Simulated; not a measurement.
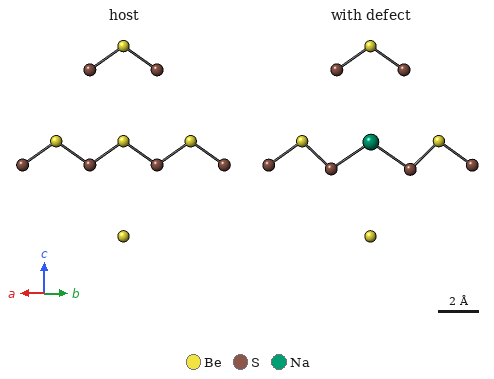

Left: perfect BeS. Right: the same region with one point defect, after relaxing the atoms in a supercell of 64 sites. A ball-and-stick model of the atoms within 5.4 Å of one point, in a slice 3.4 Å thick across the line of sight, seen along [110].

Level of theory: DFT, PBEsol, PAW, plane waves. Set-up: plane-wave cutoff 420 eV; k-point mesh 1 × 1 × 1; mesh shifted by (0.25, 0.25, 0.25); collinear spin. Fermi-Dirac smearing of 0.01 eV. The axes drawn are those of the host's conventional cell.

> What kind of defect was made?

A beryllium atom is replaced by sodium.

The charge state of the cell is 0.

> What does the relaxation do around it?

In the host the Be atom has 4 S at 2.09 Å; the Na atom ends with 4 S at 2.43 to 2.44 Å. Of the host's atoms, a sulfur atom moves furthest from its site, by 0.39 Å. The Na atom itself moves 0.08 Å from where it was put. The cell's net moment is 1.00 μB.

Timing: a run of the PBEsol relaxation behind this (64 atoms in its input) needed 3.8 s on one NVIDIA GB200 GPU, with 8 threads of Arm Neoverse V2. The machine was shared, so the time is rough. The program was a development build.
